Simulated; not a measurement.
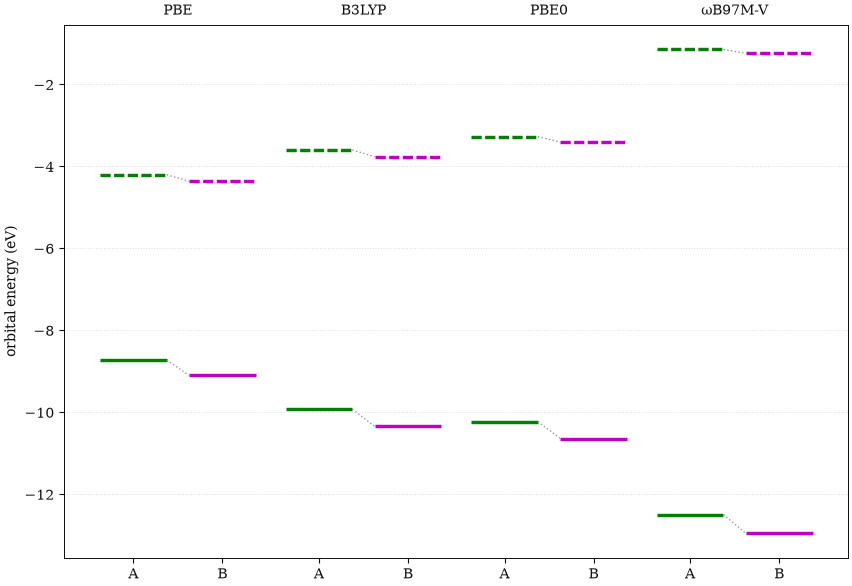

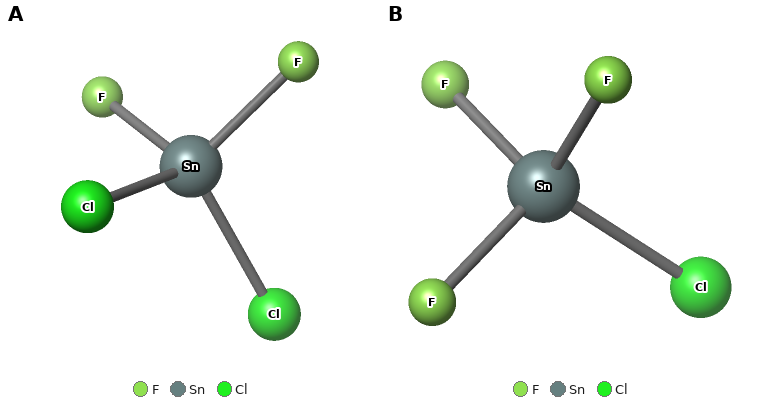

One change: A, SnCl₂F₂ (SMILES [F][Sn]([F])([Cl])[Cl]), becomes B, SnClF₃ (SMILES [F][Sn]([F])([F])[Cl]). Cl on Sn is replaced by F. HOMO (solid) and LUMO (dashed) computed in def2-TZVPP at PBE0-D4/def2-TZVP geometries, both minima by their frequencies, gas phase.

Question: What does the change do to HOMO and LUMO?

Answer: PBE: the HOMO falls by 0.37 eV, the LUMO falls by 0.16 eV, and the separation goes from 4.53 to 4.73 eV. B3LYP: the HOMO falls by 0.42 eV, the LUMO falls by 0.16 eV, and the separation goes from 6.32 to 6.58 eV. PBE0: the HOMO falls by 0.41 eV, the LUMO falls by 0.13 eV, and the separation goes from 6.95 to 7.24 eV. ωB97M-V: the HOMO falls by 0.46 eV, the LUMO falls by 0.10 eV, and the separation goes from 11.35 to 11.72 eV.

Question: Do the functionals agree on the effect?

Answer: They agree on the direction for both levels; the HOMO shift lies between −0.46 and −0.37 eV and the LUMO shift between −0.16 and −0.10 eV, while the separations themselves differ by up to 7.0 eV between functionals.

Known limits of this run: core potentials past krypton; spin-orbit coupling is left out, and with Sn it can shift these values.
